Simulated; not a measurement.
# WS: magnetic states, part 3 of 3

This session on WS sets out to relax the cell, then find which magnetic order is lowest, then follow the energy without spin against volume.

DFT PBEsol, scalar-relativistic, plane waves, PAW. Earlier steps stand in the parts before.

**8. V/V0 = 1.06, start: no spin polarisation**

The input, input.yaml:

```yaml
crystal:
  lattice:
    - [0.0, 2.6916283066, 2.6916283066]
    - [2.6916283066, 0.0, 2.6916283066]
    - [2.6916283066, 2.6916283066, 0.0]
  atoms:
    - { symbol: W, position: [0.0, 0.0, 0.0] }
    - { symbol: S, position: [0.25, 0.25, 0.25] }
basis:
  ecutwfc: 420
kpoints:
  mp_grid: { grid: [14, 14, 14] }
hamiltonian:
  xc: pbesol
scf:
  occupations: { method: gaussian, width: 0.1 }
  lower_state_search: "off"
output:
  forces: true
  stress: true
  eigenvalues: true
```

Started as:

```bash
> dft run input.yaml --threads 1 --pin off --max-ram 2560MiB --backend cpu --events-out ev --progress --plain --runs-dir out
```

Output, shortened:

```text
Warning: RAYON_NUM_THREADS=1 ignored (pool sized by the plan → 1); use --threads N
[...]
Pseudopotentials: kind: paw
Pseudopotential: W, paw, valence charge 14, recommended cutoff 420 eV (normal), W.paw
Pseudopotential: S, paw, valence charge 6, recommended cutoff 420 eV (normal), S.paw
Functional definition: PBEsol
[...]
Crystal: 2 atoms, lattice volume = 39.001 Å³
[...]
  atom   2  S     -0.00000000     0.00000000    -0.00000000
[...]
--- Stress (GPa, compression-positive) ---
       -8.821272      -0.000000       0.000000
        0.000000      -8.821272      -0.000000
        0.000000      -0.000000      -8.821272
  P = ⅓ Tr σ = -8.8213 GPa (-88.213 kbar)
--- Band table (eV; the first three rows and the last of 104) ---
  k-point 0: bands = ["-61.4494", "-25.7513", "-25.7513", "-25.7513", "-3.0136", "6.5871", "6.5871", "6.5871", "11.8773", "11.8773", "13.0744", "17.1717", "17.1717", "17.1717"]
[...]
```

Run time: 4.1 s. Hardware: 1 thread of Intel Xeon at 2.70GHz, shared host; peak memory 0.38 GiB.

Read-out: -5570.2815 eV/atom at zero smearing, pressure -8.82 GPa and no gap on the mesh.

**9. V/V0 = 1.12, start: no spin polarisation**

Changes to input.yaml since step 8:

```diff
@@ -2,5 +2,5 @@
   lattice:
-    - [0.0, 2.6916283066, 2.6916283066]
-    - [2.6916283066, 0.0, 2.6916283066]
-    - [2.6916283066, 2.6916283066, 0.0]
+    - [0.0, 2.7414845712, 2.7414845712]
+    - [2.7414845712, 0.0, 2.7414845712]
+    - [2.7414845712, 2.7414845712, 0.0]
   atoms:
```

Started as:

```bash
> dft run input.yaml --threads 1 --pin off --max-ram 2560MiB --backend cpu --events-out ev --progress --plain --runs-dir out
```

Output, shortened:

```text
Warning: RAYON_NUM_THREADS=1 ignored (pool sized by the plan → 1); use --threads N
[...]
[... 4 set-up lines as earlier in the session ...]
[...]
Crystal: 2 atoms, lattice volume = 41.209 Å³
[...]
  atom   2  S     -0.00000000     0.00000000    -0.00000000
[...]
--- Stress (GPa, compression-positive) ---
      -15.152834      -0.000000       0.000000
        0.000000     -15.152834      -0.000000
        0.000000      -0.000000     -15.152834
  P = ⅓ Tr σ = -15.1528 GPa (-151.528 kbar)
--- Band table (eV; the first three rows and the last of 104) ---
  k-point 0: bands = ["-62.4089", "-26.6812", "-26.6812", "-26.6812", "-3.6135", "5.9508", "5.9508", "5.9508", "11.0743", "11.0743", "12.0240", "16.0322", "16.0322", "16.0322"]
[...]
```

It took 4.3 s on 1 thread of Intel Xeon at 2.70GHz, shared host; peak memory 0.39 GiB.

Result: -5570.1974 eV/atom at zero smearing, pressure -15.15 GPa and no gap on the mesh.

**10. V/V0 = 1.2, start: no spin polarisation**

Changes to input.yaml since step 9:

```diff
@@ -2,5 +2,5 @@
   lattice:
-    - [0.0, 2.7414845712, 2.7414845712]
-    - [2.7414845712, 0.0, 2.7414845712]
-    - [2.7414845712, 2.7414845712, 0.0]
+    - [0.0, 2.8052627646, 2.8052627646]
+    - [2.8052627646, 0.0, 2.8052627646]
+    - [2.8052627646, 2.8052627646, 0.0]
   atoms:
```

Started as:

```bash
> dft run input.yaml --threads 1 --pin off --max-ram 2560MiB --backend cpu --events-out ev --progress --plain --runs-dir out
```

Output, shortened:

```text
Warning: RAYON_NUM_THREADS=1 ignored (pool sized by the plan → 1); use --threads N
[...]
[... 4 set-up lines as earlier in the session ...]
[...]
Crystal: 2 atoms, lattice volume = 44.152 Å³
[...]
  atom   2  S     -0.00000000     0.00000000     0.00000000
[...]
--- Stress (GPa, compression-positive) ---
      -20.811208       0.000000       0.000000
       -0.000000     -20.811208      -0.000000
        0.000000      -0.000000     -20.811208
  P = ⅓ Tr σ = -20.8112 GPa (-208.112 kbar)
--- Band table (eV; the first three rows and the last of 104) ---
  k-point 0: bands = ["-63.5461", "-27.7872", "-27.7872", "-27.7872", "-4.3215", "5.2011", "5.2011", "5.2011", "10.1147", "10.1147", "10.7732", "14.6467", "14.6467", "14.6467"]
[...]
```

Run time: 4.7 s. Hardware: 1 thread of Intel Xeon at 2.70GHz, shared host; peak memory 0.39 GiB.

Read-out: -5570.0296 eV/atom at zero smearing, pressure -20.81 GPa and no gap on the mesh.

**11. V/V0 = 1.3, start: no spin polarisation**

Changes to input.yaml since step 10:

```diff
@@ -2,5 +2,5 @@
   lattice:
-    - [0.0, 2.8052627646, 2.8052627646]
-    - [2.8052627646, 0.0, 2.8052627646]
-    - [2.8052627646, 2.8052627646, 0.0]
+    - [0.0, 2.8811171389, 2.8811171389]
+    - [2.8811171389, 0.0, 2.8811171389]
+    - [2.8811171389, 2.8811171389, 0.0]
   atoms:
```

Started as:

```bash
> dft run input.yaml --threads 1 --pin off --max-ram 2560MiB --backend cpu --events-out ev --progress --plain --runs-dir out
```

Output, shortened:

```text
Warning: RAYON_NUM_THREADS=1 ignored (pool sized by the plan → 1); use --threads N
[...]
[... 4 set-up lines as earlier in the session ...]
[...]
Crystal: 2 atoms, lattice volume = 47.831 Å³
[...]
  atom   2  S     -0.00000000     0.00000000     0.00000000
[...]
--- Stress (GPa, compression-positive) ---
      -24.830228       0.000000       0.000000
       -0.000000     -24.830228      -0.000000
        0.000000      -0.000000     -24.830228
  P = ⅓ Tr σ = -24.8302 GPa (-248.302 kbar)
--- Band table (eV; the first three rows and the last of 104) ---
  k-point 0: bands = ["-64.7786", "-28.9906", "-28.9906", "-28.9906", "-5.0865", "4.3940", "4.3940", "4.3940", "9.0632", "9.0632", "9.4113", "13.1084", "13.1084", "13.1084"]
[...]
```

Wall time 4.7 s (1 thread of Intel Xeon at 2.70GHz, shared host); peak memory 0.4 GiB.

This run gives -5569.7644 eV/atom at zero smearing, pressure -24.83 GPa and no gap on the mesh.

**12. Summary: the volume**

The cell is scaled evenly at fixed fractional positions; V0 is the volume of the base cell. Start: no spin polarisation.

```
V/V0  energy above the lowest (meV/atom)  pressure (GPa)
1.06                                0.00            -8.8
1.12                                84.2           -15.2
1.20                                 252           -20.8
1.30                                 517           -24.8
```

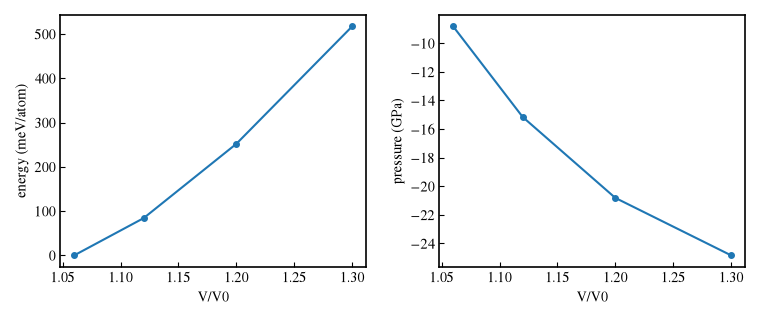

Energy above the lowest point and pressure against volume.

**13. Results**

This closing draws on all 3 parts. Changes of volume or cell count from the first structure of part 1.

| quantity | value |
| --- | --- |
| relaxed cell (conventional) | a = 5.280 Å, b = 5.280 Å, c = 5.280 Å, α = 90.00°, β = 90.00°, γ = 90.00° |
| space group (0.01 Å) | F-43m (No. 216) |
| volume | 18.40 Å³/atom |
| formation energy (elements from runs with the same settings, not shown) | +0.42 eV/atom |
| magnetic state | non-magnetic from all starts in the table |
| lowest point, start “no spin polarisation” | V/V0 = 1.06 |

In words: Relaxation raised the volume by 12.8 %. All starts in the table end without moments: as far as tried, the cell is non-magnetic at this level. For the start “no spin polarisation” the lowest point lies at V/V0 = 1.06, the smallest volume tried; all points are expanded cells, and the minimum lies below them. Spin-orbit coupling is left out for W.
